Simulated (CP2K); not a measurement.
# IPEA1-xTB run of BSiAsH6O (SMILES B[AsH]O[SiH3])

Aim: the energy difference between two shapes of BSiAsH6O at IPEA1-xTB, from 2 runs. 

Program for the calculation: CP2K 2026.2.

3 further runs of the same task are left out: 3 that didn't finish.

**1. The structure to begin with**

BSiAsH6O has 10 atoms, charge 0, and is taken as a singlet. As SMILES, `B[AsH]O[SiH3]`. The shape comes from GFN2-xTB, which is rough for such elements, and wasn't checked as a minimum. This is one conformer, not always the lowest.

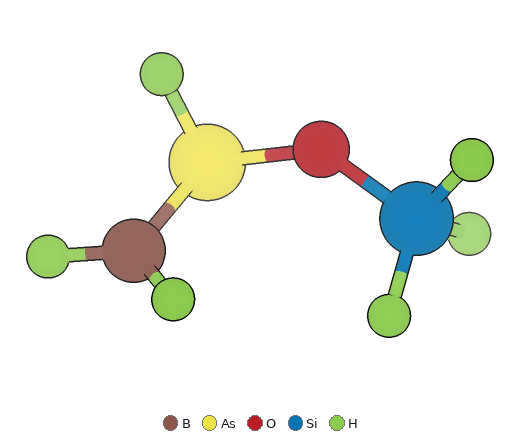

Viewed from a chosen angle; boron brown, arsenic yellow, oxygen red, silicon blue, hydrogen green.

**2. Energy and forces at IPEA1-xTB**

The input, molecule.pdb:

```
HETATM    1 B    MOL A   1      -1.528   1.365  -0.045  1.00  0.00           B
HETATM    2 As   MOL A   1       0.305   1.356  -0.824  1.00  0.00          AS
HETATM    3 O    MOL A   1       1.023  -0.017   0.149  1.00  0.00           O
HETATM    4 Si   MOL A   1       0.922  -1.625   0.051  1.00  0.00          SI
HETATM    5 H    MOL A   1      -2.192   2.319  -0.180  1.00  0.00           H
HETATM    6 H    MOL A   1      -1.980   0.438   0.503  1.00  0.00           H
HETATM    7 H    MOL A   1       0.735   2.376   0.202  1.00  0.00           H
HETATM    8 H    MOL A   1      -0.474  -2.083   0.128  1.00  0.00           H
HETATM    9 H    MOL A   1       1.697  -2.011   1.226  1.00  0.00           H
HETATM   10 H    MOL A   1       1.492  -2.116  -1.211  1.00  0.00           H
END
```

The input, run.inp:

```
&force_eval
 method QS
 &dft
  &qs
   method XTB
   eps_default 1.0E-10
   &xtb
    gfn_type TBLITE
    &tblite
     method IPEA1
    &end tblite
    check_atomic_charges F
   &end xtb
  &end qs
  ! no periodic images
  &poisson
   periodic NONE
   poisson_solver ANALYTIC
  &end poisson
  ! SCF settings
  &scf
   scf_guess ATOMIC
   eps_scf 1.0E-07
   max_scf 150
   added_mos 2
   &diagonalization
    algorithm STANDARD
   &end diagonalization
   &mixing
    method DIRECT_P_MIXING
    alpha 0.4
   &end mixing
   &smear ON
    method FERMI_DIRAC
    electronic_temperature [K] 300
   &end smear
  &end scf
  &print
   &moments
    periodic F
    reference COM
    max_moment 1
   &end moments
   &mo ON
    energies T
    occupation_numbers T
    ndigits 6
    &each
     qs_scf 0
    &end each
    add_last NUMERIC
   &end mo
   &hirshfeld OFF
   &end hirshfeld
  &end print
 &end dft
 &subsys
  &cell
   abc 15.9 16.5 14.4
   periodic NONE
  &end cell
  &topology
   coord_file_name molecule.pdb
   coord_file_format PDB
   conn_file_format OFF
   &center_coordinates
   &end center_coordinates
  &end topology
 &end subsys
 &print
  &forces ON
  &end forces
 &end print
&end force_eval

&global
 project run
 run_type ENERGY_FORCE
 print_level MEDIUM
&end global
```

Launch:

```console
$ OMP_NUM_THREADS=1 cp2k.psmp -i run.inp > run.out 2>&1
```

The program printed:

```text
CP2K| version string:                                       CP2K version 2026.2
[...]
 GLOBAL| Method name                                                        CP2K
[...]
 GLOBAL| Run type                                                   ENERGY_FORCE
[...]
                             - Atoms:                                         10
[...]
                             - Spherical basis functions:                     40
[...]
 Number of electrons:                                                         24
[...]
  *** SCF run converged in    17 steps ***
[...]
  Fermi energy:                                                -0.36370053623516
[...]
 TB_DIPOLE| Moment [Debye]         -0.20788741       1.35470356      -0.57191192
 TB_DIPOLE| Derivative [a.u.]       0.00000000       0.00000000       0.00000000
[...]
 ENERGY| Total FORCE_EVAL ( QS ) energy [hartree]            -14.508624234320779
 FORCES| Atomic forces [hartree/bohr]
 FORCES|   Atom     x               y               z               |f|
 FORCES|      1  1.94153742E-02  5.81073985E-03 -1.17349002E-02   2.34185682E-02
 FORCES|      2 -7.70213480E-03  2.69033343E-02  1.59428743E-02   3.22069483E-02
 FORCES|      3  2.86064993E-03 -2.17718709E-02 -4.06812468E-03   2.23326514E-02
 FORCES|      4  2.42514625E-03 -4.76843446E-03  4.38540325E-03   6.91744629E-03
 FORCES|      5 -1.02204939E-02  1.00296247E-02 -1.27788233E-03   1.43765382E-02
 FORCES|      6 -5.08863874E-03 -1.08405712E-02  7.05263085E-03   1.38979074E-02
 FORCES|      7 -5.53834864E-03 -8.79472897E-03 -1.34557425E-02   1.70022813E-02
 FORCES|      8  1.53669778E-02  2.86281698E-03 -2.23062730E-04   1.56329615E-02
 FORCES|      9 -6.34139559E-03 -2.37987625E-03 -1.03557399E-02   1.23741044E-02
 FORCES|     10 -5.17713644E-03  2.94896594E-03  1.37345440E-02   1.49712004E-02
 FORCES| Sum    -1.50920942E-16 -9.36750677E-17 -7.80625564E-17
 FORCES| Total atomic force                                       1.94025544E-16
[...]
```

Run time: 1.4 s. Hardware: 1 thread of Intel Xeon Platinum 8259CL at 2.50GHz (Skylake/Cascade Lake), shared host; peak memory 0.19 GiB.

**3. The distorted shape, same level**

The input, molecule.pdb:

```
HETATM    1 B    MOL A   1      -1.543   1.427  -0.033  1.00  0.00           B
HETATM    2 As   MOL A   1       0.323   1.365  -0.825  1.00  0.00          AS
HETATM    3 O    MOL A   1       1.041  -0.134   0.241  1.00  0.00           O
HETATM    4 Si   MOL A   1       1.001  -1.591   0.019  1.00  0.00          SI
HETATM    5 H    MOL A   1      -2.190   2.303  -0.136  1.00  0.00           H
HETATM    6 H    MOL A   1      -1.993   0.502   0.547  1.00  0.00           H
HETATM    7 H    MOL A   1       0.692   2.394   0.291  1.00  0.00           H
HETATM    8 H    MOL A   1      -0.608  -2.043   0.149  1.00  0.00           H
HETATM    9 H    MOL A   1       1.749  -2.026   1.235  1.00  0.00           H
HETATM   10 H    MOL A   1       1.466  -2.177  -1.293  1.00  0.00           H
END
```

The input, qs.inp:

```
&GLOBAL
  PROJECT qs
  RUN_TYPE ENERGY_FORCE
  PRINT_LEVEL MEDIUM
&END GLOBAL
&FORCE_EVAL
  METHOD Quickstep
  &DFT
    &QS
      METHOD XTB
      EPS_DEFAULT 1.0E-10
      &XTB
        GFN_TYPE TBLITE
        &TBLITE
          METHOD IPEA1
        &END TBLITE
        CHECK_ATOMIC_CHARGES F
      &END XTB
    &END QS
    &POISSON
      PERIODIC NONE
      POISSON_SOLVER ANALYTIC
    &END POISSON
    &SCF
      SCF_GUESS ATOMIC
      EPS_SCF 1.0E-07
      MAX_SCF 150
      ADDED_MOS 2
      &DIAGONALIZATION
        ALGORITHM STANDARD
      &END DIAGONALIZATION
      &MIXING
        METHOD DIRECT_P_MIXING
        ALPHA 0.4
      &END MIXING
      &SMEAR ON
        METHOD FERMI_DIRAC
        ELECTRONIC_TEMPERATURE [K] 300
      &END SMEAR
    &END SCF
    &PRINT
      &MOMENTS
        PERIODIC F
        REFERENCE COM
        MAX_MOMENT 1
      &END MOMENTS
      &MO ON
        ENERGIES T
        OCCUPATION_NUMBERS T
        NDIGITS 6
        &EACH
          QS_SCF 0
        &END EACH
        ADD_LAST NUMERIC
      &END MO
      &HIRSHFELD OFF
      &END HIRSHFELD
    &END PRINT
  &END DFT
  &SUBSYS
    &CELL
      ABC 15.9 16.6 14.5
      PERIODIC NONE
    &END CELL
    &TOPOLOGY
      COORD_FILE_NAME molecule.pdb
      COORD_FILE_FORMAT PDB
      CONN_FILE_FORMAT OFF
      &CENTER_COORDINATES
      &END CENTER_COORDINATES
    &END TOPOLOGY
  &END SUBSYS
  &PRINT
    &FORCES ON
    &END FORCES
  &END PRINT
&END FORCE_EVAL
```

Launch:

```console
$ OMP_NUM_THREADS=1 cp2k.psmp qs.inp > qs.out
```

The program printed:

```text
CP2K| version string:                                       CP2K version 2026.2
[...]
 GLOBAL| Method name                                                        CP2K
[...]
 GLOBAL| Run type                                                   ENERGY_FORCE
[...]
                             - Atoms:                                         10
[...]
                             - Spherical basis functions:                     40
[...]
 Number of electrons:                                                         24
[...]
  *** SCF run converged in    19 steps ***
[...]
  Fermi energy:                                                -0.36878160986677
[...]
 TB_DIPOLE| Moment [Debye]         -0.27675916       2.37917985      -0.72225960
 TB_DIPOLE| Derivative [a.u.]       0.00000000       0.00000000       0.00000000
[...]
 ENERGY| Total FORCE_EVAL ( QS ) energy [hartree]            -14.463698731682996
 FORCES| Atomic forces [hartree/bohr]
 FORCES|   Atom     x               y               z               |f|
 FORCES|      1  6.17904888E-02 -6.05531485E-02 -3.18480514E-03   8.65730402E-02
 FORCES|      2 -4.37399245E-03  1.44730577E-02  4.55643516E-02   4.80074093E-02
 FORCES|      3 -3.28639492E-03  1.37543392E-01 -9.45722028E-03   1.37907302E-01
 FORCES|      4 -4.40010847E-02 -1.47057580E-01 -4.49988649E-03   1.53565218E-01
 FORCES|      5 -4.51683589E-02  6.59693589E-02 -1.03532869E-02   8.06184068E-02
 FORCES|      6  7.37221663E-04 -5.89145023E-03  4.21856855E-03   7.28347460E-03
 FORCES|      7 -6.51722160E-03 -1.99559764E-02 -2.27502467E-02   3.09562417E-02
 FORCES|      8  5.83681428E-02  8.81502388E-03 -5.58392613E-03   5.92935492E-02
 FORCES|      9 -1.02017703E-02 -4.00267008E-03 -2.07621695E-02   2.34769072E-02
 FORCES|     10 -7.34703038E-03  1.06599930E-02  2.68086210E-02   2.97710676E-02
 FORCES| Sum    -1.06685494E-16 -6.93889390E-18 -3.46944695E-18
 FORCES| Total atomic force                                       1.06967191E-16
[...]
```

Wall time 1.5 s (1 thread of Intel Xeon Platinum 8259CL at 2.50GHz (Skylake/Cascade Lake), shared host); peak memory 0.19 GiB.

**4. What came out**

Level: IPEA1-xTB.

| quantity | value |
| --- | --- |
| first shape: total energy | -14.50862 Eh |
| first shape: dipole moment (from atomic charges alone) | 1.49 D |
| first shape: HOMO energy | -12.15 eV |
| first shape: LUMO energy | -9.00 eV |
| first shape: HOMO–LUMO gap | 3.15 eV |
| first shape: largest force on an atom | 1.656 eV/Å |
| distorted shape: total energy | -14.46370 Eh |
| distorted shape: dipole moment (from atomic charges alone) | 2.50 D |
| distorted shape: HOMO energy | -12.04 eV |
| distorted shape: LUMO energy | -9.14 eV |
| distorted shape: HOMO–LUMO gap | 2.90 eV |
| distorted shape: largest force on an atom | 7.897 eV/Å |
| energy change with the atoms displaced | 1.222 eV |

In words: With the atoms displaced the energy rises by 1.22 eV (118 kJ/mol). The first shape isn't relaxed at this level, so the change isn't measured from a minimum. The largest force (first shape) is 1.66 eV/Å: the shape isn't a stationary point for this species at this level. The dipole (first shape) comes from point charges on the atoms alone, without atomic dipoles, so it is partial. The dipole (distorted shape) comes from point charges on the atoms alone, without atomic dipoles, so it is partial.
